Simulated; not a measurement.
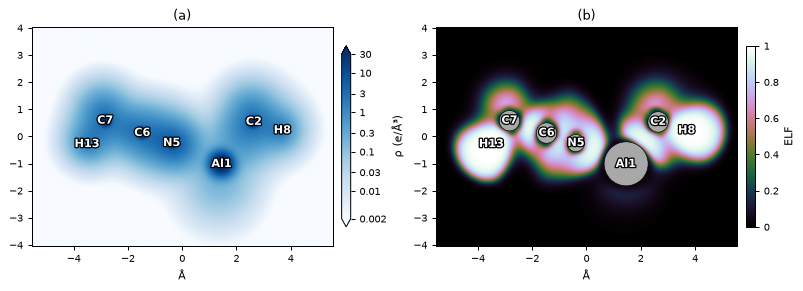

The picture shows: C$_{3}$H$_{6}$AlCl$_{2}$N. (a) total electron density; (b) ELF on the plane of atoms Al1, C2 and H8. Grey discs cover the atomic cores in the ELF map.

The reactant side of a reaction path; geometry: PBE0-D4/def2-TZVP.

Method: RKS PBE0-D4/def2-TZVPP.

Input

```
crystal:
  periodic: [false, false, false]
  atoms:
    - {symbol: Al, position_ang: [-0.604683, -1.055281, 1.209016]}
    - {symbol: C, position_ang: [-1.923076, 0.272320, 1.728704]}
    - {symbol: Cl, position_ang: [-1.293072, -2.794851, 0.188320]}
    - {symbol: Cl, position_ang: [1.019217, -1.418153, 2.540662]}
    - {symbol: N, position_ang: [0.418267, -0.207108, -0.291813]}
    - {symbol: C, position_ang: [1.040994, 0.217673, -1.149894]}
    - {symbol: C, position_ang: [1.832317, 0.743595, -2.232199]}
    - {symbol: H, position_ang: [-2.540154, -0.099669, 2.551873]}
    - {symbol: H, position_ang: [-2.598455, 0.516966, 0.903585]}
    - {symbol: H, position_ang: [-1.452327, 1.198699, 2.070799]}
    - {symbol: H, position_ang: [2.336446, 1.655426, -1.908277]}
    - {symbol: H, position_ang: [1.187043, 0.967186, -3.083159]}
    - {symbol: H, position_ang: [2.577582, 0.003096, -2.527516]}
basis:
  gaussian: {orbitals: def2-TZVPP}
hamiltonian: {xc: pbe0, dispersion: d4}
output: {orbitals: {seedname: orbitals}}
```

Launched as:

```sh
dft run in.yaml --threads 4 --pin off --events-out ev --progress --plain --max-ram 66560MiB --backend cuda --devices 0, --max-vram 37GiB
```

Question: Interpret the plot.

Answer: The section cuts through Al, C, N and H sites. C–N (1.14 Å): the density is about 3.7 e/Å³ at the midpoint; the ELF peaks at about 0.85 between the atoms; a multiple bond. C–C (1.44 Å): ρ at the midpoint is about 1.9 e/Å³; the ELF peaks at about 0.95 between the atoms (a covalent bond). C–Al (1.94 Å): ρ at the midpoint is about 0.74 e/Å³; the ELF peaks at about 0.95 between the atoms, as expected for a shared but strongly polarised pair. Al–N (2.00 Å): ρ at the midpoint is about 0.48 e/Å³; the ELF peaks at about 0.95 in the valence shell of N, 0.7 Å from its nucleus, and is about 0.70 at the midpoint. C–H (1.09 Å): the density is about 1.9 e/Å³ at the midpoint; the ELF climbs to about 1 towards the hydrogen, as it does in any bond to H: a covalent bond by its length.

Timing: the PBE0-D4/def2-TZVPP run behind this (13 atoms in its input) took 12 s on one NVIDIA H100 GPU, with 4 threads of AMD EPYC 7R13. The host and GPU were shared, and the program was a development build.
